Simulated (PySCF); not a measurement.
Input file:

```
{"job": {"kind": "nmr", "xc": "PBE0", "basis": "pcSseg-1"}, "charge": 0, "multiplicity": 1}
C     -1.694923    -1.515734    -0.549783
C     -0.711026    -0.798264     0.362621
Si    -1.306452    -0.110815     2.063029
C     -0.458190     1.390351     1.177870
O     -0.089247     2.496570     1.439688
C     -0.297638     0.609969    -0.149605
C      1.009483     0.697416    -0.719272
C      2.147217     0.762928    -1.121476
C      3.477487     0.819234    -1.616728
O      4.259958    -0.097264    -1.634647
H     -1.254061    -1.682103    -1.532032
H     -1.964421    -2.482529    -0.130636
H     -2.606559    -0.934288    -0.676284
H      0.184039    -1.419402     0.457954
H     -2.751723     0.040497     2.197974
H     -0.661985    -0.607919     3.270529
H     -1.036924     1.013073    -0.849573
H      3.746206     1.824598    -2.001286
```

Launched as:

```sh
OMP_NUM_THREADS=1 python probes_run.py task.json out
```

Geometry: GFN2-xTB.

The calculation used PBE0/pcSseg-1, SCF density, gas phase, non-relativistic in PySCF 2.14.0.

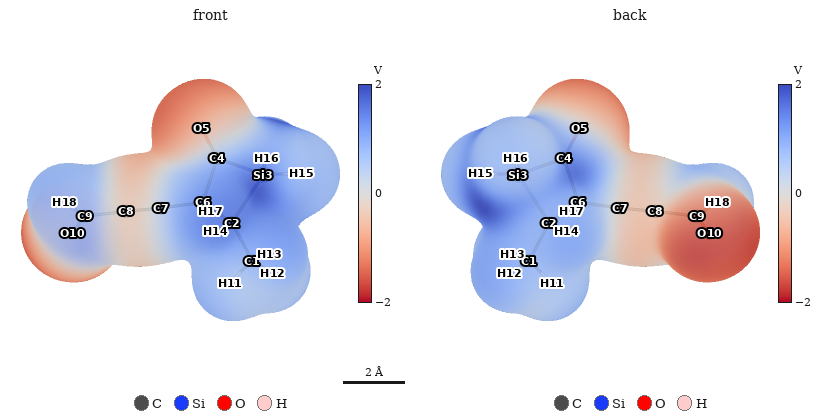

C7H8O2Si. The electrostatic potential painted on the density surface at 0.002 e/bohr³, seen from the front and from behind; red is negative and blue positive.

Describe the electrostatic potential map.

Answer. The most negative region (about −1.7 V) lies over O10, the most positive (about +1.9 V) over Si3 and C6. O10 is a likely acceptor of a hydrogen bond.

Timing: the PBE0/pcSseg-1 NMR shielding run behind this (18 atoms in its input) needed 90 s of wall time on one thread of Arm Neoverse N1, with a peak memory of 0.96 GiB. The host was shared with other jobs, which can slow a run.
